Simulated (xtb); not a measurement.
**Run report: C$_{3}$H$_{3}$ClZn, geometry relaxation (part 2 of 2)**

Continued. System: C$_{3}$H$_{3}$ClZn. Method: GFN2-xTB (xtb 6.7.1 later snapshot). The geometry comes from this level: GFN2-xTB.

Geometry of the input (Å):
```
C  0.2830  -1.3781  1.0766
C  0.0587  -0.2411  0.2129
C  -0.1324  0.7022  -0.5101
Zn -0.4353  2.1849  -1.6655
Cl -0.7945  3.7358  -3.0035
H  -0.2314  -1.2283  2.0248
H  -0.0977  -2.2808  0.6017
H  1.3496  -1.4946  1.2630
```

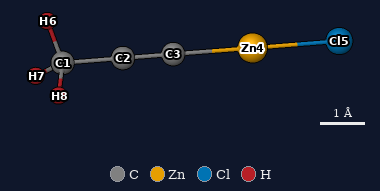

The geometry at step 3 of the log (ball-and-stick view, seen at a tilt; atoms are numbered from 1 in the order of the input).

## What the program printed, continued
```
 iter      E             dE          RMSdq      gap      omega  full diag
   1    -13.2020247 -0.132020E+02  0.174E-02    5.50       0.0  T
   2    -13.2020247 -0.461466E-09  0.103E-02    5.50       3.4  T
   3    -13.2020247  0.200406E-07  0.139E-03    5.50      25.5  T
   4    -13.2020247 -0.209375E-07  0.220E-04    5.50     160.6  T
   5    -13.2020247 -0.392285E-09  0.905E-05    5.50     390.5  T
     SCC iter.                  ...        0 min,  0.001 sec
     gradient                   ...        0 min,  0.001 sec
 * total energy  :   -13.0088197 Eh     change       -0.7976094E-07 Eh
   gradient norm :     0.0000922 Eh/α   predicted    -0.3553227E-07 ( -55.45%)
   displ. norm   :     0.0036949 α      lambda       -0.6985429E-07
   maximum displ.:     0.0022886 α      in ANC's #3, #2, #4, ...

   *** GEOMETRY OPTIMIZATION CONVERGED AFTER 7 ITERATIONS ***

------------------------------------------------------------------------
 total energy gain   :        -0.0000129 Eh       -0.0081 kcal/mol
 total RMSD          :         0.0558412 a0        0.0295 Å
 total power (kW/mol):        -0.0048448 (step)   -2.1005 (real)
------------------------------------------------------------------------

 ANCopt (total)                0 d,  0 h,  0 min,  0.016 sec
 optimizer setup                ...        0 min,  0.000 sec (  0.408%)
 model hessian                  ...        0 min,  0.000 sec (  0.641%)
 ANC generation                 ...        0 min,  0.000 sec (  0.470%)
 coordinate transformation      ...        0 min,  0.000 sec (  0.170%)
 single point calculation       ...        0 min,  0.015 sec ( 92.983%)
 optimization log               ...        0 min,  0.000 sec (  1.891%)
 hessian update                 ...        0 min,  0.000 sec (  0.147%)
 rational function              ...        0 min,  0.000 sec (  2.121%)

================
 final structure:
================
8
 xtb: 6.7.1
C            0.28442948349600       -1.37480856260563        1.08077084199507
C            0.05240560634873       -0.25316868261578        0.19915039959659
C           -0.14058491925504        0.68196600136729       -0.53376995943614
Zn          -0.44641632763469        2.15793541069050       -1.69650385496160
Cl          -0.78059932001456        3.77009169953223       -2.96605607384503
H           -0.22963127018235       -1.21233662420179        2.02680801739105
H           -0.09140393889408       -2.28795625708609        0.62192122544875
H            1.35180068613599       -1.48172298508072        1.26766940381129

 Bond Distances (Angstroems)
 ---------------------------
C1-C2=1.4454         C1-H6=1.0889         C1-H7=1.0889         C1-H8=1.0889         C2-C1=1.4454         C2-C3=1.2037
C3-C2=1.2037         C3-Zn4=1.9037        Zn4-C3=1.9037        Zn4-Cl5=2.0791       Cl5-Zn4=2.0791       H6-C1=1.0889
H7-C1=1.0889         H8-C1=1.0889
 C  H  Rav=1.0889 sigma=0.0000  Rmin=1.0889  Rmax=1.0889     3
 C  C  Rav=1.3245 sigma=0.1208  Rmin=1.2037  Rmax=1.4454     2
 Zn C  Rav=1.9037 sigma=0.0000  Rmin=1.9037  Rmax=1.9037     1
 Zn Cl Rav=2.0791 sigma=0.0000  Rmin=2.0791  Rmax=2.0791     1

 selected bond angles (degree)
 --------------------
H6-C1-C2=109.78                H7-C1-C2=109.78                H7-C1-H6=109.17                H8-C1-C2=109.77
H8-C1-H6=109.17                H8-C1-H7=109.17                C3-C2-C1=179.92                Zn4-C3-C2=179.86
Cl5-Zn4-C3=179.99

 selected dihedral angles (degree)
 ---------------------------------
C3-C2-C1-H6= 42.71            C3-C2-C1-H7=162.71            C3-C2-C1-H8=282.71            Zn4-C3-C2-C1=179.40
Cl5-Zn4-C3-C2=146.60
           -------------------------------------------------
          |                Final Singlepoint                |
           -------------------------------------------------

          ...................................................
          :                      SETUP                      :
          :.................................................:
          :  # basis functions                  29          :
          :  # atomic orbitals                  28          :
          :  # shells                           14          :
          :  # electrons                        24          :
          :  max. iterations                   250          :
          :  Hamiltonian                  GFN2-xTB          :
          :  restarted?                      false          :
          :  GBSA solvation                  false          :
          :  PC potential                    false          :
          :  electronic temp.          300.0000000     K    :
          :  accuracy                    1.0000000          :
          :  -> integral cutoff          0.2500000E+02      :
          :  -> integral neglect         0.1000000E-07      :
          :  -> SCF convergence          0.1000000E-05 Eh   :
          :  -> wf. convergence          0.1000000E-03 e    :
          :  Broyden damping             0.4000000          :
          :  net charge                          0          :
          :  unpaired electrons                  0          :
          ...................................................

 iter      E             dE          RMSdq      gap      omega  full diag
   1    -13.2020247 -0.132020E+02  0.532E-05    5.50       0.0  T
   2    -13.2020247 -0.216005E-11  0.427E-05    5.50     827.3  T
   3    -13.2020247 -0.197531E-11  0.247E-05    5.50    1431.1  T

   *** convergence criteria satisfied after 3 iterations ***

         #    Occupation            Energy/Eh            Energy/eV
      -------------------------------------------------------------
         1        2.0000           -1.0366784             -28.2095
       ...           ...                  ...                  ...
         6        2.0000           -0.5086531             -13.8412
         7        2.0000           -0.5042497             -13.7213
         8        2.0000           -0.4295133             -11.6877
         9        2.0000           -0.4295118             -11.6876
        10        2.0000           -0.4199231             -11.4267
        11        2.0000           -0.4167536             -11.3404
        12        2.0000           -0.4167534             -11.3404 (HOMO)
        13                         -0.2145150              -5.8373 (LUMO)
        14                         -0.1919744              -5.2239
        15                         -0.1919724              -5.2238
        16                         -0.0597294              -1.6253
        17                         -0.0597283              -1.6253
       ...                                ...                  ...
        28                          1.2077787              32.8653
      -------------------------------------------------------------
                  HL-Gap            0.2022383 Eh            5.5032 eV
             Fermi-level           -0.3156342 Eh           -8.5888 eV

 SCC (total)                   0 d,  0 h,  0 min,  0.002 sec
 SCC setup                      ...        0 min,  0.000 sec (  2.244%)
 Dispersion                     ...        0 min,  0.000 sec (  0.784%)
 classical contributions        ...        0 min,  0.000 sec (  0.310%)
 integral evaluation            ...        0 min,  0.000 sec ( 24.142%)
 iterations                     ...        0 min,  0.000 sec ( 25.554%)
 molecular gradient             ...        0 min,  0.001 sec ( 43.068%)
 printout                       ...        0 min,  0.000 sec (  3.338%)

         :::::::::::::::::::::::::::::::::::::::::::::::::::::
         ::                     SUMMARY                     ::
         :::::::::::::::::::::::::::::::::::::::::::::::::::::
         :: total energy             -13.008819701560 Eh    ::
         :: gradient norm              0.000092283946 Eh/a0 ::
         :: HOMO-LUMO gap              5.503184975926 eV    ::
         ::.................................................::
         :: SCC energy               -13.202043806784 Eh    ::
         :: -> isotropic ES            0.055545746752 Eh    ::
         :: -> anisotropic ES          0.000848479201 Eh    ::
         :: -> anisotropic XC          0.007403311361 Eh    ::
         :: -> dispersion             -0.004051264163 Eh    ::
         :: repulsion energy           0.193224105224 Eh    ::
         :: add. restraining           0.000000000000 Eh    ::
         :: total charge               0.000000000000 e     ::
         :::::::::::::::::::::::::::::::::::::::::::::::::::::

           -------------------------------------------------
          |                Property Printout                |
           -------------------------------------------------

    * Orbital Energies and Occupations

         #    Occupation            Energy/Eh            Energy/eV
      -------------------------------------------------------------
         1        2.0000           -1.0366784             -28.2095
         2        2.0000           -0.6367992             -17.3282
         3        2.0000           -0.6140756             -16.7098
         4        2.0000           -0.5406148             -14.7109
         5        2.0000           -0.5086549             -13.8412
         6        2.0000           -0.5086531             -13.8412
         7        2.0000           -0.5042497             -13.7213
         8        2.0000           -0.4295133             -11.6877
         9        2.0000           -0.4295118             -11.6876
        10        2.0000           -0.4199231             -11.4267
        11        2.0000           -0.4167536             -11.3404
        12        2.0000           -0.4167534             -11.3404 (HOMO)
        13                         -0.2145150              -5.8373 (LUMO)
        14                         -0.1919744              -5.2239
        15                         -0.1919724              -5.2238
        16                         -0.0597294              -1.6253
        17                         -0.0597283              -1.6253
        18                          0.0502855               1.3683
        19                          0.0502855               1.3683
        20                          0.0504923               1.3740
        21                          0.0504923               1.3740
        22                          0.0532086               1.4479
        23                          0.1400782               3.8117
       ...                                ...                  ...
        28                          1.2077787              32.8653
      -------------------------------------------------------------
                  HL-Gap            0.2022383 Eh            5.5032 eV
             Fermi-level           -0.3156342 Eh           -8.5888 eV

     #   Z          covCN         q      C6AA      α(0)
     1   6          3.754    -0.096    22.381     6.746
     2   6          1.962     0.004    30.979     8.988
     3   6          1.828    -0.108    34.174     9.445
     4  30          1.621     0.292   121.672    21.547
     5  17          0.772    -0.307   108.820    15.957
     6   1          0.925     0.072     2.065     2.247
     7   1          0.925     0.072     2.065     2.247
     8   1          0.925     0.072     2.065     2.247

 Mol. C6AA /au·bohr⁶  :       1739.711656
 Mol. C8AA /au·bohr⁸  :      70256.468020
 Mol. α(0) /au        :         69.426028

Wiberg/Mayer (AO) data.
largest (>0.10) Wiberg bond orders for each atom

 ---------------------------------------------------------------------------
     #   Z sym  total        # sym  WBO       # sym  WBO       # sym  WBO
 ---------------------------------------------------------------------------
     1   6      3.984 --     2      1.064     7      0.959     8      0.959
                             6      0.959
     2   6      3.976 --     3      2.818     1      1.064
     3   6      3.968 --     2      2.818     4      0.823     5      0.217
     4  30      1.825 --     5      0.917     3      0.823
     5  17      1.151 --     4      0.917     3      0.217
     6   1      0.995 --     1      0.959
     7   1      0.994 --     1      0.959
     8   1      0.994 --     1      0.959
 ---------------------------------------------------------------------------

Topologies differ in total number of bonds
Writing topology from bond orders to xtbtopo.mol

molecular dipole:
                 x           y           z       tot (Debye)
 q only:        0.325      -1.568       1.234
   full:        0.264      -1.274       1.001       4.171
molecular quadrupole (traceless):
                xx          xy          yy          xz          yz          zz
 q only:        7.426       3.009      -6.478      -2.368      11.433      -0.949
  q+dip:        4.369       1.771      -3.808      -1.394       6.727      -0.561
   full:        6.345       2.572      -5.534      -2.024       9.769      -0.811

           -------------------------------------------------
          |                Geometry Summary                 |
           -------------------------------------------------

      molecular mass/u    :      139.8867501
   center of mass at/Å    :       -0.3821963       1.8469084      -1.4523159
  moments of inertia/u·Å² :        0.3174894E+01   0.6140657E+03   0.6140658E+03
rotational constants/cm⁻¹ :        0.5309667E+01   0.2745249E-01   0.2745248E-01

 * 6 selected distances

     #   Z          #   Z                                           value/Å
     2   6          3   6                                         1.2037004
     3   6          4  30                                         1.9036726
     4  30          5  17                                         2.0790598 (max)
     1   6          6   1                                         1.0888720
     1   6          7   1                                         1.0888676 (min)
     1   6          8   1                                         1.0888725

 * 4 distinct bonds (by element types)

   Z      Z             #   av. dist./Å        max./Å        min./Å
   1 H    6 C           3     1.0888707     1.0888725     1.0888676
   6 C    6 C           1     1.2037004     1.2037004     1.2037004
   6 C   30 Zn          1     1.9036726     1.9036726     1.9036726
  17 Cl  30 Zn          1     2.0790598     2.0790598     2.0790598

optimized geometry written to: xtbopt.xyz

           -------------------------------------------------
          | TOTAL ENERGY              -13.008819701560 Eh   |
          | GRADIENT NORM               0.000092283946 Eh/α |
          | HOMO-LUMO GAP               5.503184975926 eV   |
           -------------------------------------------------

------------------------------------------------------------------------
------------------------------------------------------------------------
 total:
 *  cpu-time:     0 d,  0 h,  0 min,  0.030 sec
 * ratio c/w:     1.000 speedup
 SCF:
 *  cpu-time:     0 d,  0 h,  0 min,  0.004 sec
 * ratio c/w:     1.000 speedup
 ANC optimizer:
 *  cpu-time:     0 d,  0 h,  0 min,  0.019 sec
 * ratio c/w:     1.000 speedup
```

## Standard error
```
normal termination of xtb
```

## Trajectory as extended XYZ (Å, eV, eV/Å), 7 frames, from step=0 to step=6
```
8
Properties=species:S:1:pos:R:3 step=0 energy=-353.98767
C     0.2830   -1.3781    1.0766
C     0.0587   -0.2411    0.2129
C    -0.1324    0.7022   -0.5101
Zn   -0.4353    2.1849   -1.6655
Cl   -0.7945    3.7358   -3.0035
H    -0.2314   -1.2283    2.0248
H    -0.0977   -2.2808    0.6017
H     1.3496   -1.4946    1.2630
8
Properties=species:S:1:pos:R:3 step=1 energy=-353.98774
C     0.2832   -1.3776    1.0770
C     0.0574   -0.2417    0.2121
C    -0.1329    0.7004   -0.5123
Zn   -0.4362    2.1815   -1.6692
Cl   -0.7932    3.7391   -2.9994
H    -0.2310   -1.2272    2.0249
H    -0.0971   -2.2814    0.6036
H     1.3498   -1.4932    1.2632
8
Properties=species:S:1:pos:R:3 step=2 energy=-353.98796
C     0.2843   -1.3747    1.0802
C     0.0549   -0.2510    0.2004
C    -0.1395    0.6866   -0.5288
Zn   -0.4445    2.1615   -1.6909
Cl   -0.7833    3.7634   -2.9720
H    -0.2301   -1.2150    2.0256
H    -0.0928   -2.2863    0.6184
H     1.3510   -1.4847    1.2673
8
Properties=species:S:1:pos:R:3 step=3 energy=-353.98800
C     0.2843   -1.3747    1.0808
C     0.0515   -0.2522    0.2006
C    -0.1391    0.6834   -0.5327
Zn   -0.4461    2.1561   -1.6978
Cl   -0.7811    3.7699   -2.9658
H    -0.2297   -1.2131    2.0270
H    -0.0916   -2.2875    0.6208
H     1.3518   -1.4818    1.2671
8
Properties=species:S:1:pos:R:3 step=4 energy=-353.98801
C     0.2843   -1.3748    1.0805
C     0.0524   -0.2525    0.1999
C    -0.1399    0.6834   -0.5322
Zn   -0.4457    2.1579   -1.6961
Cl   -0.7814    3.7687   -2.9669
H    -0.2298   -1.2130    2.0267
H    -0.0917   -2.2874    0.6208
H     1.3517   -1.4822    1.2673
8
Properties=species:S:1:pos:R:3 step=5 energy=-353.98802
C     0.2844   -1.3749    1.0806
C     0.0526   -0.2528    0.1995
C    -0.1402    0.6829   -0.5328
Zn   -0.4460    2.1581   -1.6962
Cl   -0.7811    3.7692   -2.9667
H    -0.2297   -1.2128    2.0267
H    -0.0916   -2.2877    0.6213
H     1.3517   -1.4821    1.2676
8
Properties=species:S:1:pos:R:3 step=6 energy=-353.98802
C     0.2844   -1.3748    1.0808
C     0.0524   -0.2532    0.1991
C    -0.1406    0.6820   -0.5338
Zn   -0.4464    2.1579   -1.6965
Cl   -0.7806    3.7701   -2.9661
H    -0.2296   -1.2123    2.0268
H    -0.0914   -2.2880    0.6219
H     1.3518   -1.4817    1.2677
```

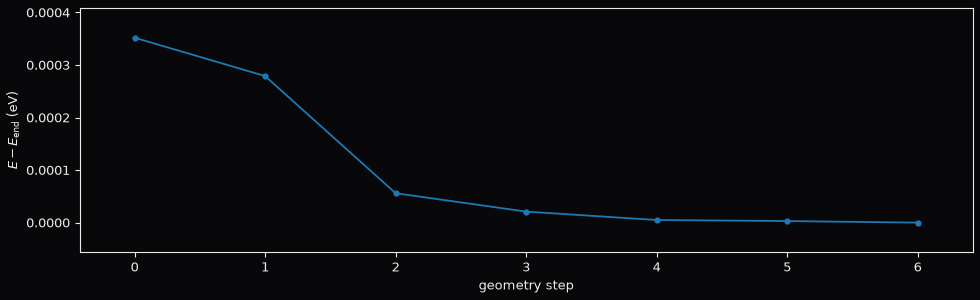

Progress of the relaxation, step by step (steps are counted from 0).

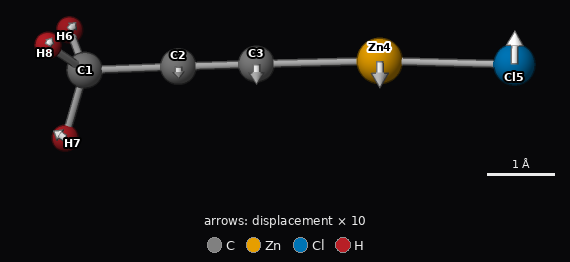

The starting structure with the displacements as white arrows, magnified 10 times (ball-and-stick view, seen at a tilt). The two geometries are laid on each other by the best rigid fit. The atom that moves furthest after the best rigid fit is Cl5 (0.053 Å). By element the largest moves are Cl 0.053 Å, Zn 0.043 Å, C 0.032 Å, H 0.022 Å. Among the angles that change: C3–Zn4–Cl5 177.1° → 180.0°. The energy falls by next to nothing (0.0 eV) in 6 geometry steps. (Atoms are counted from 1 in the order of the input.)

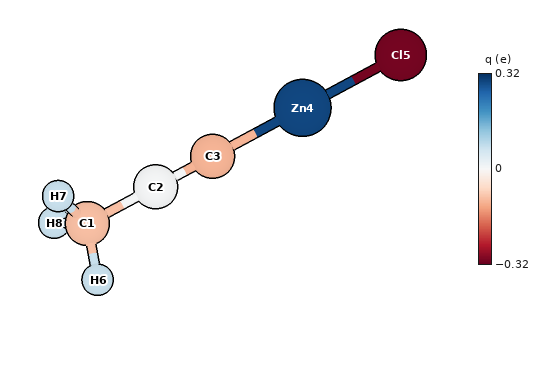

Mulliken charges, as the colour of each atom (ball-and-stick view, seen at an oblique angle; atoms are numbered from 1 in the order of the input). By element: C −0.11 to 0.00, Zn +0.29, Cl −0.31 and H +0.07 e.

## Summary

| quantity | value |
| --- | --- |
| outcome | converged |
| electrons treated | 24 |
| total energy | −13.008820 hartree |
| dispersion energy | −0.004051 hartree |
| basis functions | 29 |
| HOMO | −11.34 eV |
| LUMO | −5.84 eV |
| dipole moment | 4.17 D |
| hardware | 1 thread of Arm Neoverse V1, 24 GiB of memory available, shared host |
| peak memory | 0.073 GiB |
